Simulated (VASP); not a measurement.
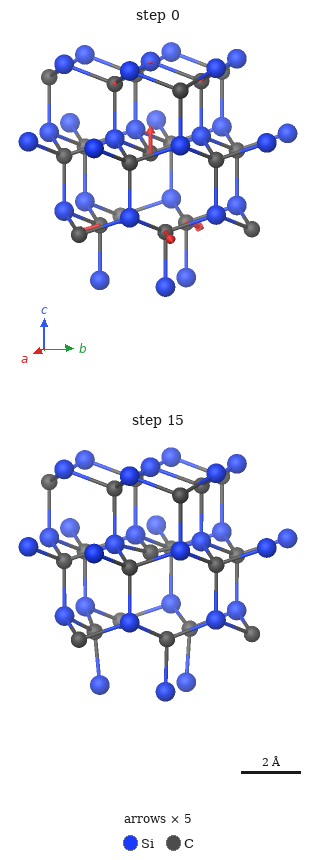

The structure of a defect cell of composition Si$_{127}$C$_{128}$ (cell charge −1) before (top) and after (bottom) a relaxation, at one scale. The red arrows give the displacements, 5 times their true length.

Style: ball-and-stick. Shown: the atoms within 5.0 Å of the atom that moves most (axes of the cell of the calculation (origin shifted)), slightly off an axis.

The run lets the atoms move in a fixed cell.

Computed with Kohn-Sham DFT of a periodic cell, PBE, VASP PAW PBE potentials, recommended (VASP).

Input
```
ALGO = Fast
EDIFF = 1E-5
EDIFFG = -0.01
ENCUT = 420
GGA = PE
IBRION = 2
ISIF = 2
ISMEAR = 0
ISPIN = 2
ISYM = 0
LASPH = True
LCHARG = False
LORBIT = 11
LREAL = Auto
LUSENCCL = False
LWAVE = False
MAGMOM = 0 0 0 0 0 0 0 0 0 0 0 0 0 0 0 0 0 0 0 0 0 0 0 0 0 0 0 0 0 0 0 0 0 0 0 0 0 0 0 0 0 0 0 0 0 0 0 0 0 0 0 0 0 0 0 0 0 0 0 0 0 0 0 0 0 0 0 0 0 0 0 0 0 0 0 0 0 0 0 0 0 0 0 0 0 0 0 0 0 0 0 0 0 0 0 0 0 0 0 0 0 0 0 0 0 0 0 0 0 0 0 0 0 0 0 0 0 0 0 0 0 0 0 0 0 0 0 0.75 0 0 0 0 0 0 0.75 0 0 0 0 0 0 0 0 0 0 0 0 0 0 0 0 0 0 0 0 0 0 0 0 0 0 0 0 0 0 0 0 0 0 0 0 0 0 0 0 0 0 0 0 0 0 0 0 0 0 0 0 0 0 0 0 0 0 0 0 0 0 0 0 0 0 0 0 0 0 0 0 0 0 0 0 0 0 0 0 0 0 0 0 0 0 0 0 0 0 0 0 0 0 0 0.75 0 0 0 0 0 0 0 0 0 0 0 0 0 0 0 0 0 0 0 0 0 0 0 0.75
NCORE = 1
NELECT = 1021
NELM = 100
NSW = 40
NUPDOWN = 3
PREC = Accurate
SIGMA = 0.01
```

Run as
```bash
cat potpaw_PBE.64/Si/POTCAR potpaw_PBE.64/C/POTCAR > POTCAR
mpirun -np 1 vasp_gam > vasp.out
```

### What changed between the two?

The energy falls by 0.889 eV per cell of the calculation in 15 geometry steps. Largest force component: 1.9 eV/Å at the start, 0.0085 eV/Å at the end. The largest move is that of a C atom, 0.20 Å along +c. Largest moves by element: C 0.20 Å, Si 0.02 Å. The cell doesn't change. Some distances before and after: C–Si 1.895 → 1.831 Å, C–Si 1.899 → 1.928 Å, C–Si 1.895 → 1.883 Å. Bond angles that change, for instance: C–Si–C 109.5° → 103.7°, Si–C–Si 109.4° → 115.1°, Si–C–Si 109.5° → 114.3°. It ran on 1 × NVIDIA H100 80GB with 1 thread of AMD EPYC 7R13 Processor (Zen 3), on a shared host.

Limits of the set-up: the cell is charged, on a uniform background, and energies carry no finite-size correction.

Cost: the PBE relaxation behind this (255 atoms in its input) took 1.8 h on one NVIDIA H100 GPU, with one MPI rank of AMD EPYC 7R13 (Zen 3). The machine and GPU were shared with other jobs, which can slow a run.
